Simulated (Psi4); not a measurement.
# Molecular dynamics, with input and output: CH$_{5}$FSi (part 1 of 2)

CH$_{5}$FSi, SMILES C[SiH2]F, computed with PBE/def2-SVP, RKS (Psi4 1.11).

The geometry comes from this level: PBE0-D4/def2-TZVP.

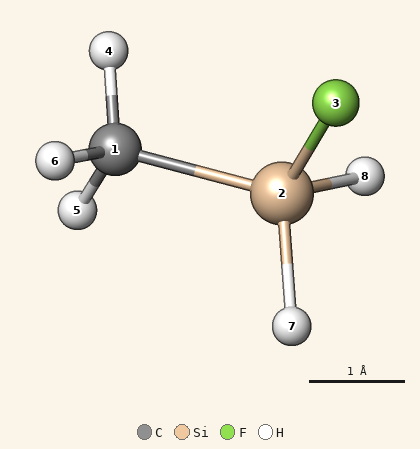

Figure 1. The starting structure (ball-and-stick view, seen at a tilt; atoms are numbered from 1 in the order of the input). Bond lengths as drawn: C–H 1.09 Å, C–Si 1.85 Å, F–Si 1.60 Å and H–Si 1.48 Å.

## Input (run.py)
```python
import numpy as np
from ase.calculators.psi4 import Psi4
from ase import Atoms
from ase import units
from ase.md.velocitydistribution import MaxwellBoltzmannDistribution, Stationary
from ase.md.verlet import VelocityVerlet

atoms = Atoms(['C', 'Si', 'F', 'H', 'H', 'H', 'H', 'H'], positions=[
    [-0.521400, 0.700300, -0.437000],
    [0.448400, -0.642000, 0.395200],
    [1.946500, -0.649600, -0.178800],
    [-0.562400, 0.542500, -1.517100],
    [-1.546700, 0.713200, -0.056500],
    [-0.077200, 1.680300, -0.248400],
    [0.538700, -0.420800, 1.860700],
    [-0.133700, -1.981200, 0.126000],
])
calc = Psi4(atoms=atoms, method='pbe', basis='def2-SVP', memory='1600MB', num_threads=1, charge=0, multiplicity=1, label='calc')
atoms.calc = calc

MaxwellBoltzmannDistribution(atoms, temperature_K=300.0, rng=np.random.default_rng(948))
Stationary(atoms)
dyn = VelocityVerlet(atoms, 1.0 * units.fs)
def show():
    ep, ek = atoms.get_potential_energy(), atoms.get_kinetic_energy()
    print(f'step {dyn.nsteps:3d}  Epot {ep:14.6f}  Ekin {ek:9.6f}  Etot {ep + ek:14.6f} eV  T {atoms.get_temperature():7.1f} K')
dyn.attach(show)
dyn.run(15)
```

Machine: 1 thread of Intel Xeon (Granite Rapids), 192 GiB of memory available, shared host.

Launch command:
```bash
python run.py
```

## Output
```
gradient() will perform analytic gradient computation.

   => Loading Basis Set <=

    Name: DEF2-SVP
    Role: ORBITAL
    Keyword: BASIS

         ---------------------------------------------------------
                                   SCF
                              RKS Reference
                        1 Threads,   1525 MiB Core
         ---------------------------------------------------------

  ==> Geometry <==

    Molecular point group: c1
    Full point group: C1

    Geometry (in Angstrom), charge = 0, multiplicity = 1:

       Center              X                  Y                   Z               Mass
    ------------   -----------------  -----------------  -----------------  -----------------
         C           -1.176972333806     1.014573414099    -0.406172450435    12.000000000000
         SI          -0.213306922346    -0.322336266179     0.349799079489    27.976926534650
         F            1.330162532390    -0.270002940507    -0.254583436984    18.998403162730
         H           -1.203867225353     0.877381794679    -1.578556948253     1.007825032230
         H           -2.212025815249     0.987673683822    -0.008564401380     1.007825032230
         H           -0.775953438579     2.002650088017    -0.140933116385     1.007825032230
         H           -0.234825073051    -0.299533170413     1.831361885649     1.007825032230
         H           -0.712736375911    -1.610767365529    -0.178275759106     1.007825032230

  Running in c1 symmetry.

  Rotational constants: A =      0.64616  B =      0.22338  C =      0.18312 [cm^-1]
  Rotational constants: A =  19371.53319  B =   6696.81574  C =   5489.90148 [MHz]
  Nuclear repulsion =  114.923093369070983

  Charge       = 0
  Multiplicity = 1
  Electrons    = 34
  Nalpha       = 17
  Nbeta        = 17

  ==> Algorithm <==

  SCF Algorithm Type is DF.
  DIIS enabled.
  MOM disabled.
  Fractional occupation disabled.
  Guess Type is SAD.
  Energy threshold   = 1.00e-08
  Density threshold  = 1.00e-08
  Integral threshold = 1.00e-12

  ==> Primary Basis <==

  Basis Set: DEF2-SVP
    Blend: DEF2-SVP
    Number of shells: 35
    Number of basis functions: 71
    Number of Cartesian functions: 74
    Spherical Harmonics?: true
    Max angular momentum: 2

  ==> DFT Potential <==

   => LibXC <=

    Version 7.1.2

   => Composite Functional: PBE <=

    PBE GGA Exchange-Correlation Functional

    Deriv               =              1
    GGA                 =           TRUE
    Meta                =          FALSE

    Exchange Hybrid     =          FALSE
    MP2 Hybrid          =          FALSE

   => Exchange Functionals <=

    1.0000     XC_GGA_X_PBE

   => Correlation Functionals <=

    1.0000     XC_GGA_C_PBE

   => LibXC Density Thresholds  <==

    XC_GGA_C_PBE:  1.00E-12
    XC_GGA_X_PBE:  1.00E-15

   => Molecular Quadrature <=

    Radial Scheme          =       TREUTLER
    Pruning Scheme         =           NONE
    Nuclear Scheme         =       TREUTLER

    Blocking Scheme        =         OCTREE
    BS radius alpha        =              1
    Pruning alpha          =              1
    Radial Points          =             75
    Spherical Points       =            302
    Total Points           =         173462
    Total Blocks           =           1335
    Max Points             =            256
    Max Functions          =             70
    Weights Tolerance      =       1.00E-15

   => Loading Basis Set <=

    Name: (DEF2-SVP AUX)
    Role: JKFIT
    Keyword: DF_BASIS_SCF

  ==> Integral Setup <==

  DFHelper Memory: AOs need 0.016 GiB; user supplied 0.822 GiB.
  SCF_SUBTYPE=INCORE selected. In-core MEM_DF algorithm will be used.
  Using in-core AOs.

  ==> MemDFJK: Density-Fitted J/K Matrices <==

    J tasked:                   Yes
    K tasked:                    No
    wK tasked:                   No
    Memory [MiB]:               841
    Algorithm:                 Core
    Schwarz Cutoff:           1E-12
    Mask sparsity (%):       0.2777
    Fitting Condition:        1E-10

   => Auxiliary Basis Set <=

  Basis Set: (DEF2-SVP AUX)
    Blend: DEF2-UNIVERSAL-JKFIT
    Number of shells: 118
    Number of basis functions: 370
    Number of Cartesian functions: 437
    Spherical Harmonics?: true
    Max angular momentum: 4

  Cached 100.0% of DFT collocation blocks in 0.295 [GiB].

  Minimum eigenvalue in the overlap matrix is 1.0477283125E-02.
  Reciprocal condition number of the overlap matrix is 2.0025563529E-03.
    Using symmetric orthogonalization.

  ==> Pre-Iterations <==

  SCF Guess: Superposition of Atomic Densities via on-the-fly atomic UHF (no occupation information).

   -------------------------
    Irrep   Nso     Nmo
   -------------------------
     A         71      71
   -------------------------
    Total      71      71
   -------------------------

  ==> Iterations <==

                           Total Energy        Delta E     RMS |[F,P]|

   @DF-RKS iter SAD:  -429.50878904333103   -4.29509e+02   0.00000e+00
   @DF-RKS iter   1:  -429.67326786350623   -1.64479e-01   1.11032e-02 DIIS/ADIIS
   @DF-RKS iter   2:  -429.27432518943425    3.98943e-01   1.55313e-02 DIIS/ADIIS
   @DF-RKS iter   3:  -429.98430939402198   -7.09984e-01   1.34101e-03 DIIS/ADIIS
   @DF-RKS iter   4:  -429.98554183125651   -1.23244e-03   1.27315e-03 DIIS/ADIIS
   @DF-RKS iter   5:  -429.98871160189481   -3.16977e-03   1.51901e-04 DIIS/ADIIS
   @DF-RKS iter   6:  -429.98879204626451   -8.04444e-05   2.67532e-05 DIIS
   @DF-RKS iter   7:  -429.98879423932084   -2.19306e-06   7.68279e-06 DIIS
   @DF-RKS iter   8:  -429.98879444128738   -2.01967e-07   9.23156e-07 DIIS
   @DF-RKS iter   9:  -429.98879444382152   -2.53414e-09   2.58782e-07 DIIS
   @DF-RKS iter  10:  -429.98879444404906   -2.27544e-10   2.60391e-08 DIIS
   @DF-RKS iter  11:  -429.98879444405054   -1.47793e-12   3.70024e-09 DIIS
  Energy and wave function converged.

  ==> Post-Iterations <==

   Electrons on quadrature grid:
      Ntotal   =   33.9999617781 ; deviation = -3.822e-05

    Orbital Energies [Eh]
    ---------------------

    Doubly Occupied:

       1A    -65.429905     2A    -24.228792     3A     -9.901170
       4A     -5.081090     5A     -3.498353     6A     -3.494224
       7A     -3.493849     8A     -1.027967     9A     -0.637289
      10A     -0.472692    11A     -0.387701    12A     -0.383212
      13A     -0.360569    14A     -0.346734    15A     -0.344140
      16A     -0.288137    17A     -0.279043

    Virtual:

      18A     -0.000259    19A      0.022215    20A      0.061254
      21A      0.069965    22A      0.089148    23A      0.094726
      24A      0.120242    25A      0.206544    26A      0.282483
      27A      0.334841    28A      0.348485    29A      0.375681
      30A      0.409799    31A      0.460384    32A      0.488135
      33A      0.518925    34A      0.553934    35A      0.560550
      36A      0.583566    37A      0.607827    38A      0.615597
      39A      0.744377    40A      0.793005    41A      0.837076
      42A      0.863175    43A      1.138973    44A      1.163209
      45A      1.204098    46A      1.216857    47A      1.250662
      48A      1.427806    49A      1.456160    50A      1.492474
      51A      1.518493    52A      1.611402    53A      1.616259
      54A      1.681170    55A      1.725643    56A      1.774191
      57A      1.852246    58A      1.867441    59A      1.970690
      60A      2.121962    61A      2.126587    62A      2.275973
      63A      2.333157    64A      2.535557    65A      2.734220
      66A      2.816188    67A      3.001748    68A      3.003393
      69A      3.072345    70A      3.074336    71A      3.399554

    Final Occupation by Irrep:
              A
    DOCC [    17 ]
    NA   [    17 ]
    NB   [    17 ]

  @DF-RKS Final Energy:  -429.98879444405054

   => Energetics <=

    Nuclear Repulsion Energy =            114.9230933690709833
    One-Electron Energy =                -823.2538456023160052
    Two-Electron Energy =                 316.6868251456656935
    DFT Exchange-Correlation Energy =     -38.3448673564712479
    Empirical Dispersion Energy =           0.0000000000000000
    VV10 Nonlocal Energy =                  0.0000000000000000
    Total Energy =                       -429.9887944440505407

Computation Completed

Properties will be evaluated at   0.000000,   0.000000,   0.000000 [a0]

Properties computed using the SCF density matrix

 Multipole Moments:

 ------------------------------------------------------------------------------------
     Multipole            Electronic (a.u.)      Nuclear  (a.u.)        Total (a.u.)
 ------------------------------------------------------------------------------------

 L = 1.  Multiply by 2.5417464519 to convert [e a0] to [Debye]
 Dipole X            :          5.4111641           -6.0775029           -0.6663388
 Dipole Y            :         -1.7690567            2.0826886            0.3136319
 Dipole Z            :         -0.0380446            0.1775079            0.1394633
 Magnitude           :                                                    0.7495481

 ------------------------------------------------------------------------------------

	total time  =          3 seconds =       0.05 minutes

         ------------------------------------------------------------
                                   SCF GRAD
         ------------------------------------------------------------

  ==> Geometry <==

    Molecular point group: c1
    Full point group: C1

    Geometry (in Angstrom), charge = 0, multiplicity = 1:

       Center              X                  Y                   Z               Mass
    ------------   -----------------  -----------------  -----------------  -----------------
         C           -1.176972333806     1.014573414099    -0.406172450435    12.000000000000
         SI          -0.213306922346    -0.322336266179     0.349799079489    27.976926534650
         F            1.330162532390    -0.270002940507    -0.254583436984    18.998403162730
         H           -1.203867225353     0.877381794679    -1.578556948253     1.007825032230
         H           -2.212025815249     0.987673683822    -0.008564401380     1.007825032230
         H           -0.775953438579     2.002650088017    -0.140933116385     1.007825032230
         H           -0.234825073051    -0.299533170413     1.831361885649     1.007825032230
         H           -0.712736375911    -1.610767365529    -0.178275759106     1.007825032230

  Nuclear repulsion =  114.923093369070983

  ==> Basis Set <==

  Basis Set: DEF2-SVP
    Blend: DEF2-SVP
    Number of shells: 35
    Number of basis functions: 71
    Number of Cartesian functions: 74
    Spherical Harmonics?: true
    Max angular momentum: 2

  ==> DFJKGrad: Density-Fitted SCF Gradients <==

    Gradient:                    1
    J tasked:                  Yes
    K tasked:                   No
    wK tasked:                  No
    Integrals threads:           1
    Memory [MiB]:             1144
    Schwarz Cutoff:          1E-12
    Fitting Condition:       1E-10

   => Auxiliary Basis Set <=

  Basis Set: (DEF2-SVP AUX)
    Blend: DEF2-UNIVERSAL-JKFIT
    Number of shells: 118
    Number of basis functions: 370
    Number of Cartesian functions: 437
    Spherical Harmonics?: true
    Max angular momentum: 4

  ==> DFT Potential <==

   => LibXC <=

    Version 7.1.2

   => Composite Functional: PBE <=

    PBE GGA Exchange-Correlation Functional

    Deriv               =              1
    GGA                 =           TRUE
    Meta                =          FALSE

    Exchange Hybrid     =          FALSE
    MP2 Hybrid          =          FALSE

   => Exchange Functionals <=

    1.0000     XC_GGA_X_PBE

   => Correlation Functionals <=

    1.0000     XC_GGA_C_PBE

   => LibXC Density Thresholds  <==

    XC_GGA_C_PBE:  1.00E-12
    XC_GGA_X_PBE:  1.00E-15

   => Molecular Quadrature <=

    Radial Scheme          =       TREUTLER
    Pruning Scheme         =           NONE
    Nuclear Scheme         =       TREUTLER

    Blocking Scheme        =         OCTREE
    BS radius alpha        =              1
    Pruning alpha          =              1
    Radial Points          =             75
    Spherical Points       =            302
    Total Points           =         173462
    Total Blocks           =           1335
    Max Points             =            256
    Max Functions          =             70
    Weights Tolerance      =       1.00E-15

  -Total Gradient:
     Atom            X                  Y                   Z
    ------   -----------------  -----------------  -----------------
       1        0.013788332890    -0.008451511014     0.037208720382
       2       -0.019203265928     0.016944180910     0.011565058478
       3        0.002994499139    -0.003470795914    -0.008464718274
       4       -0.000151357230    -0.006851042240    -0.037176402477
       5        0.002568911141     0.000904234647     0.003072043509
       6       -0.003016081381    -0.007008661211     0.002854705267
       7       -0.003000533172    -0.001533467693    -0.007019765482
       8        0.005790593137     0.009317110311    -0.001836268937

	total time  =          1 seconds =       0.02 minutes
```

The Psi4 run behind this (8 atoms in its input) took 63 s of wall time on one thread of Intel Xeon 6975P-C (Granite Rapids). The machine was shared with other jobs.
